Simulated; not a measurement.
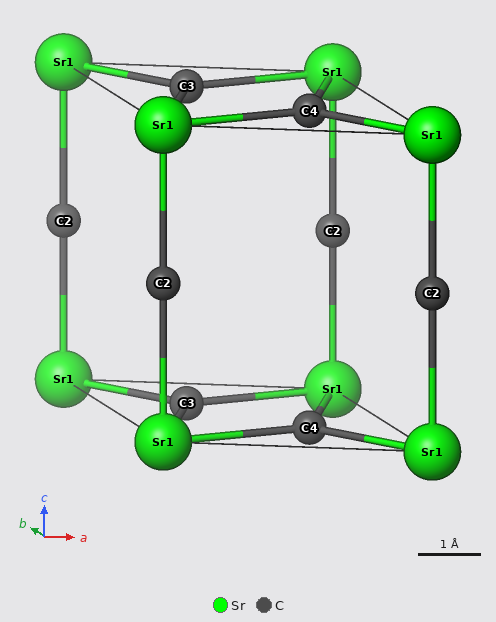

Fig. 1: The starting structure (ball-and-stick view of the cell of the calculation, seen slightly off an axis; atoms are numbered from 1 in the order of the input).

SrC3: geometry relaxation (part 1 of 2)

SrC3 (P6/mmm, 4 atoms in the cell), computed with DFT PBE, scalar-relativistic, plane waves, PAW, spin-polarised.

The structure was made by swapping elements on the sites of another compound; it need not be a known phase. It belongs to a series of runs on one base structure; here: anti-Li3N type (P6/mmm, No. 191). Figures and captions count atoms from 1; the log counts them from 0 in places.

The program's output
```
Engine: dft, aarch64-unknown-linux-gnu
Pseudopotentials: kind: paw
Pseudopotential: Sr, paw, valence charge 10, recommended cutoff 420 eV (normal), Sr.paw
Pseudopotential: C, paw, valence charge 4, recommended cutoff 420 eV (normal), C.paw
Functional definition: PBE
  parameter kappa = 0.804
  parameter beta = 0.06672455060314922
  exchange = pbe_x(kappa = kappa, mu = beta*pi^2/3)
  correlation = pbe_c(beta = beta)
Crystal: 4 atoms, lattice volume = 90.985 Å³
Basis set: ecut = 420 eV, 1811 PW (Γ), exchange–correlation on 60×60×72 points (8 copies of the dense FFT grid, shifted against one another)
Bands: 17, of which v1, the nominal top of the filled ones, is band 11 counted from 1 (10 counted from 0)
Symmetry: 24 space group operations
Space group: P6/mmm (ITA 191), of the structure as read, at distance tolerance 4.5e-5 Å
Magnetic group: BNS 191.233 (UNI 1463), of the structure as read, at distance tolerance 4.5e-5 Å
k-points: 114 of 1440
Non-local potential: Sr, projectors of the file, l = 0: 3, l = 1: 2, l = 2: 2
Non-local potential: C, projectors of the file, l = 0: 2, l = 1: 2, l = 2: 1
PAW form: soft (Blöchl's): semilocal exchange-correlation on the pseudo side does not see the compensation charge
PAW one-centre angular grid: Sr, 110 points (default); XC on 64 Gauss nodes
PAW one-centre angular grid: C, 110 points (default); XC on 64 Gauss nodes
Initial density: superposition of atomic densities (chi_scale 0.1, normalization cell, long waves kept (reshape's long-wave potential 0.01 eV rms))
Starting moments: Σ|m| = 2.88 μB on 3 of 4 sites
Initial wavefunctions: pseudopotential atomic-orbital guess
Functional: x = pbe(κ = 0.804, μ = 0.2195149727645171), c = pbe(β = 0.06672455060314922)
SCF iter   1: F=—  HF=-4283.321047 eV  |F-HF|=—  |Δ(HF+E_count)|=         —  Δρ=4.88e-2 (↑4.88e-2 ↓1.85e-2)  dr2=1.09e1  dr2_m=3.26e-1  M=0.364 μB ∫|m|=2.084 μB  β_m=0.30  ethr=3.10e-3  ⟨swp⟩=10.4  Hψ=29266  notcnv=0
preconditioner: auto → Kerker (q_TF=auto, 2.153 Å⁻¹)  [metal: Δε(μ)=0.004 eV  Ē_g=6.386 eV  σ=0.100 eV  W_gap=0.02  n_scr=20 (ndim 8)  ℏωp=14.6 eV  f_vac=0.007  D(μ)=4.05/eV (n_scr^D=28)]
spin=Collinear: Kerker preconditioning applied to the charge; magnetization (m = ρ↑ − ρ↓) channel mixes plain (no charge-response kernel on spin).
SCF iter   2: F=—  HF=-4282.543581 eV  |F-HF|=—  |Δ(HF+E_count)|=   7.77e-1  Δρ=2.39e-2 (↑2.39e-2 ↓1.89e-2)  dr2=2.21e0  dr2_m=1.02e-1  M=1.555 μB ∫|m|=2.697 μB  β_m=0.30  ethr=3.10e-3  ⟨swp⟩=2.6  Hψ=8031  notcnv=0  defer=125
SCF iter   3: F=—  HF=-4282.329257 eV  |F-HF|=—  |Δ(HF+E_count)|=   2.14e-1  Δρ=1.30e-2 (↑1.30e-2 ↓1.05e-2)  dr2=1.13e0  dr2_m=3.76e-2  M=1.496 μB ∫|m|=2.573 μB  β_m=0.30  ethr=3.10e-3  ⟨swp⟩=2.3  Hψ=6521  notcnv=0  defer=125
SCF iter   4: F=—  HF=-4282.018296 eV  |F-HF|=—  |Δ(HF+E_count)|=   3.11e-1  Δρ=1.18e-2 (↑1.18e-2 ↓7.96e-3)  dr2=1.60e-1  dr2_m=6.17e-2  M=1.730 μB ∫|m|=2.821 μB  β_m=0.30  ethr=3.10e-3  ⟨swp⟩=3.0  Hψ=7699  notcnv=0  defer=132
SCF iter   5: F=—  HF=-4282.017285 eV  |F-HF|=—  |Δ(HF+E_count)|=   1.01e-3  Δρ=8.11e-3 (↑4.78e-3 ↓8.11e-3)  dr2=1.78e-1  dr2_m=1.41e-2  M=1.581 μB ∫|m|=2.747 μB  β_m=0.30  ethr=7.28e-4  ⟨swp⟩=2.8  Hψ=8083  notcnv=0  defer=136
SCF iter   6: F=—  HF=-4282.022912 eV  |F-HF|=—  |Δ(HF+E_count)|=   5.63e-3  Δρ=6.26e-3 (↑6.26e-3 ↓4.86e-3)  dr2=2.17e-2  dr2_m=2.32e-2  M=1.743 μB ∫|m|=2.878 μB  β_m=0.30  ethr=7.28e-4  ⟨swp⟩=2.2  Hψ=5026  notcnv=0  defer=136
SCF iter   7: F=—  HF=-4282.037577 eV  |F-HF|=—  |Δ(HF+E_count)|=   1.47e-2  Δρ=3.69e-3 (↑3.66e-3 ↓3.69e-3)  dr2=4.61e-3  dr2_m=1.00e-2  M=1.722 μB ∫|m|=2.875 μB  β_m=0.30  ethr=9.84e-5  ⟨swp⟩=1.9  Hψ=4642  notcnv=0  defer=133
SCF iter   8: F=—  HF=-4282.049478 eV  |F-HF|=—  |Δ(HF+E_count)|=   1.19e-2  Δρ=2.77e-3 (↑2.27e-3 ↓2.77e-3)  dr2=3.45e-3  dr2_m=4.87e-3  M=1.707 μB ∫|m|=2.868 μB  β_m=0.30  ethr=2.10e-5  ⟨swp⟩=2.6  Hψ=7022  notcnv=0  defer=133
Mixer restart at iter 8: flushing history
spin-set hold released at iteration 8 (site moments contracting): the magnetisation degrees of freedom join the quasi-Newton model from the next iteration; the mixer history was flushed
SCF iter   9: F=—  HF=-4282.053530 eV  |F-HF|=—  |Δ(HF+E_count)|=   4.05e-3  Δρ=2.78e-3 (↑2.78e-3 ↓1.96e-3)  dr2=2.02e-3  dr2_m=4.57e-3  M=1.731 μB ∫|m|=2.909 μB  β_m=0.63  ethr=1.57e-5  ⟨swp⟩=1.1  Hψ=3857  notcnv=0  defer=133
SCF iter  10: F=—  HF=-4282.058557 eV  |F-HF|=—  |Δ(HF+E_count)|=   5.03e-3  Δρ=1.35e-3 (↑1.35e-3 ↓1.03e-3)  dr2=4.68e-4  dr2_m=1.14e-3  M=1.717 μB ∫|m|=2.930 μB  β_m=0.82  ethr=9.17e-6  ⟨swp⟩=2.2  Hψ=5276  notcnv=0  defer=133
SCF iter  11: F=—  HF=-4282.061309 eV  |F-HF|=—  |Δ(HF+E_count)|=   2.75e-3  Δρ=7.40e-4 (↑6.33e-4 ↓7.40e-4)  dr2=7.34e-5  dr2_m=3.72e-4  M=1.678 μB ∫|m|=2.975 μB  β_m=0.91  ethr=2.13e-6  ⟨swp⟩=2.0  Hψ=5795  notcnv=0  defer=133
SCF iter  12: F=—  HF=-4282.063113 eV  |F-HF|=—  |Δ(HF+E_count)|=   1.80e-3  Δρ=6.72e-4 (↑5.17e-4 ↓6.72e-4)  dr2=2.99e-5  dr2_m=2.89e-4  M=1.605 μB ∫|m|=3.047 μB  β_m=0.95  ethr=3.34e-7  ⟨swp⟩=3.0  Hψ=7883  notcnv=0  defer=135
SCF iter  13: F=—  HF=-4282.064072 eV  |F-HF|=—  |Δ(HF+E_count)|=   9.60e-4  Δρ=5.83e-4 (↑4.84e-4 ↓5.83e-4)  dr2=2.98e-5  dr2_m=2.33e-4  M=1.557 μB ∫|m|=3.096 μB  β_m=0.13  ethr=1.36e-7  ⟨swp⟩=2.9  Hψ=6793  notcnv=0  defer=135
SCF iter  14: F=—  HF=-4282.064843 eV  |F-HF|=—  |Δ(HF+E_count)|=   7.71e-4  Δρ=4.98e-4 (↑4.51e-4 ↓4.98e-4)  dr2=2.59e-5  dr2_m=1.83e-4  M=1.512 μB ∫|m|=3.139 μB  β_m=0.22  ethr=1.36e-7  ⟨swp⟩=2.8  Hψ=6597  notcnv=0  defer=135
SCF iter  15: F=—  HF=-4282.066292 eV  |F-HF|=—  |Δ(HF+E_count)|=   1.45e-3  Δρ=3.92e-4 (↑3.92e-4 ↓3.90e-4)  dr2=4.58e-5  dr2_m=1.24e-4  M=1.424 μB ∫|m|=3.229 μB  β_m=0.53  ethr=1.18e-7  ⟨swp⟩=3.7  Hψ=7850  notcnv=0  defer=135
SCF iter  16: F=—  HF=-4282.067605 eV  |F-HF|=—  |Δ(HF+E_count)|=   1.31e-3  Δρ=5.14e-4 (↑5.14e-4 ↓4.03e-4)  dr2=1.94e-4  dr2_m=1.34e-4  M=1.235 μB ∫|m|=3.434 μB  β_m=0.88  ethr=1.18e-7  ⟨swp⟩=4.3  Hψ=9914  notcnv=0  defer=135
SCF iter  17: F=—  HF=-4282.067759 eV  |F-HF|=—  |Δ(HF+E_count)|=   1.54e-4  Δρ=2.80e-4 (↑2.80e-4 ↓2.63e-4)  dr2=1.80e-4  dr2_m=3.83e-5  M=1.303 μB ∫|m|=3.344 μB  β_m=0.90  ethr=1.18e-7  ⟨swp⟩=3.6  Hψ=8643  notcnv=0  defer=137
SCF iter  18: F=—  HF=-4282.067684 eV  |F-HF|=—  |Δ(HF+E_count)|=   7.48e-5  Δρ=2.36e-4 (↑2.36e-4 ↓2.08e-4)  dr2=1.43e-5  dr2_m=3.68e-5  M=1.314 μB ∫|m|=3.339 μB  β_m=0.80  ethr=1.18e-7  ⟨swp⟩=2.0  Hψ=5552  notcnv=0  defer=137
SCF iter  19: F=—  HF=-4282.067829 eV  |F-HF|=—  |Δ(HF+E_count)|=   1.45e-4  Δρ=1.36e-4 (↑1.35e-4 ↓1.36e-4)  dr2=9.72e-6  dr2_m=1.33e-5  M=1.293 μB ∫|m|=3.361 μB  β_m=0.90  ethr=6.50e-8  ⟨swp⟩=2.5  Hψ=6354  notcnv=0  defer=137
SCF iter  20: F=—  HF=-4282.067889 eV  |F-HF|=—  |Δ(HF+E_count)|=   5.98e-5  Δρ=2.04e-5 (↑2.04e-5 ↓1.54e-5)  dr2=1.86e-7  dr2_m=2.22e-7  M=1.274 μB ∫|m|=3.384 μB  β_m=0.95  ethr=4.42e-8  ⟨swp⟩=2.9  Hψ=6714  notcnv=0  defer=139
SCF iter  21: F=—  HF=-4282.067889 eV  |F-HF|=—  |Δ(HF+E_count)|=   2.46e-7  Δρ=1.45e-5 (↑1.45e-5 ↓1.30e-5)  dr2=6.53e-8  dr2_m=1.40e-7  M=1.273 μB ∫|m|=3.384 μB  β_m=0.98  ethr=4.55e-10  ⟨swp⟩=11.1  Hψ=20646  notcnv=0
iter 22 did not close the SCF: its close was put off until two iterations running show no level that it waits for move by more than its bar (scf_convergence_deferred on its scf_iter line)
SCF iter  22: F=-4282.067890 eV  HF=-4282.067890 eV  |F-HF|=2.23e-9  |Δ(HF+E_count)|=   5.87e-7  Δρ=1.60e-6 (↑1.48e-6 ↓1.60e-6)  dr2=6.40e-10  dr2_m=1.84e-9  M=1.271 μB ∫|m|=3.387 μB  β_m=0.99  ethr=2.97e-10  ⟨swp⟩=6.5  Hψ=18191  notcnv=0
SCF iter  23: F=-4282.067890 eV  HF=-4282.067890 eV  |F-HF|=6.92e-10  |Δ(HF+E_count)|=   5.22e-9  Δρ=1.28e-6 (↑1.10e-6 ↓1.28e-6)  dr2=7.22e-10  dr2_m=1.09e-9  M=1.271 μB ∫|m|=3.386 μB  ethr=2.91e-12  ⟨swp⟩=1.0  Hψ=12788  notcnv=0
SCF 1 converged in 23 iterations: F = -4282.067890 eV  dr2 = 7.22e-10
  greatest PAW one-centre occupation: 0.988 electrons in one spin orbital (limit 2), on the Sr atom at site 0 (counted from 0), in its partial waves of l = 0
relax step   1: F+E_penalty+E_count = -4282.06789005 eV  Δ(F+E_penalty+E_count) = +0.000e0 eV  max|allowed force component| = 1.314e-15 eV/Å  Δτ_max = 0.0000 Å  P = +0.073 GPa  Ω = 90.985 Å³  (23 SCF iters, dr2 threshold 1.00e-7 eV, accepted)
Crystal: 4 atoms, lattice volume = 91.221 Å³
Initial density: handed on by an earlier stage of this run
Starting moments: Σ|m| = 2.88 μB on 3 of 4 sites; this step starts from the density that it was given
Initial wavefunctions: those handed on with the density
iter 1 solved again at ethr=4.23e-7 eV; its pass at ethr=3.10e-3 eV (dr2=9.30e-5 eV) is discarded
SCF iter   1: F=—  HF=-4282.067744 eV  |F-HF|=—  |Δ(HF+E_count)|=         —  Δρ=1.51e-4 (↑1.51e-4 ↓3.32e-5)  dr2=8.81e-5  dr2_m=4.01e-6  M=1.272 μB ∫|m|=3.392 μB  β_m=0.30  ethr=4.23e-7  ⟨swp⟩=2.3  Hψ=27029  notcnv=0
preconditioner: auto → Kerker (q_TF=auto, 2.153 Å⁻¹)  [metal: Δε(μ)=0.014 eV  Ē_g=9.950 eV  σ=0.100 eV  W_gap=0.08  n_scr=20 (ndim 8)  ℏωp=17.4 eV  f_vac=0.084  D(μ)=2.52/eV (n_scr^D=20)]
spin=Collinear: Kerker preconditioning applied to the charge; magnetization (m = ρ↑ − ρ↓) channel mixes plain (no charge-response kernel on spin).
SCF iter   2: F=—  HF=-4282.067738 eV  |F-HF|=—  |Δ(HF+E_count)|=   6.15e-6  Δρ=6.35e-5 (↑5.96e-5 ↓6.35e-5)  dr2=1.50e-5  dr2_m=1.78e-6  M=1.269 μB ∫|m|=3.390 μB  β_m=0.31  ethr=4.01e-7  ⟨swp⟩=1.0  Hψ=3876  notcnv=0
SCF iter   3: F=—  HF=-4282.067737 eV  |F-HF|=—  |Δ(HF+E_count)|=   6.91e-7  Δρ=4.64e-5 (↑4.36e-5 ↓4.64e-5)  dr2=1.16e-5  dr2_m=9.78e-7  M=1.269 μB ∫|m|=3.391 μB  β_m=0.42  ethr=6.80e-8  ⟨swp⟩=1.0  Hψ=3876  notcnv=0
SCF iter   4: F=—  HF=-4282.067735 eV  |F-HF|=—  |Δ(HF+E_count)|=   2.12e-6  Δρ=2.55e-5 (↑2.19e-5 ↓2.55e-5)  dr2=2.43e-6  dr2_m=2.75e-7  M=1.267 μB ∫|m|=3.392 μB  β_m=0.83  ethr=5.28e-8  ⟨swp⟩=2.0  Hψ=4897  notcnv=0
SCF iter   5: F=—  HF=-4282.067736 eV  |F-HF|=—  |Δ(HF+E_count)|=   5.56e-7  Δρ=2.36e-5 (↑2.36e-5 ↓4.15e-6)  dr2=1.47e-6  dr2_m=9.72e-8  M=1.266 μB ∫|m|=3.394 μB  β_m=0.89  ethr=1.11e-8  ⟨swp⟩=2.2  Hψ=5688  notcnv=0
SCF iter   6: F=—  HF=-4282.067736 eV  |F-HF|=—  |Δ(HF+E_count)|=   1.27e-7  Δρ=5.22e-6 (↑3.68e-6 ↓5.22e-6)  dr2=1.99e-8  dr2_m=1.35e-8  M=1.266 μB ∫|m|=3.394 μB  β_m=0.95  ethr=6.68e-9  ⟨swp⟩=1.5  Hψ=4046  notcnv=0
SCF iter   7: F=-4282.067736 eV  HF=-4282.067736 eV  |F-HF|=5.40e-9  |Δ(HF+E_count)|=   7.92e-8  Δρ=2.75e-6 (↑2.11e-6 ↓2.75e-6)  dr2=2.17e-9  dr2_m=4.63e-9  M=1.265 μB ∫|m|=3.394 μB  ethr=7.17e-11  ⟨swp⟩=5.4  Hψ=14224  notcnv=0
SCF 2 converged in 7 iterations: F = -4282.067736 eV  dr2 = 2.17e-9
relax step   2: F+E_penalty+E_count = -4282.06773603 eV  Δ(F+E_penalty+E_count) = +1.540e-4 eV  max|allowed force component| = 3.539e-16 eV/Å  Δτ_max = 0.0000 Å  P = -0.005 GPa  Ω = 91.221 Å³  energy of the carried Pulay correction = -2.056e-4 eV  (7 SCF iters, dr2 threshold 1.58e-8 eV, accepted)
Initial wavefunctions: pseudopotential atomic-orbital guess (no wavefunctions were taken with the density)
iter 1 solved again at ethr=1.83e-7 eV; its pass at ethr=3.10e-3 eV (dr2=4.02e-5 eV) is discarded
```

Cost: the PBE cell relaxation behind this (4 atoms in its input) took 90 s (wall time) on one thread of Arm Neoverse V2, with a peak memory of 0.54 GiB. Launch command: `dft run input.yaml --threads 1 --pin off --max-ram 2560MiB --backend cpu --events-out ev --progress --plain --runs-dir out`. The host was shared, so the time is rough. The program was a development build.
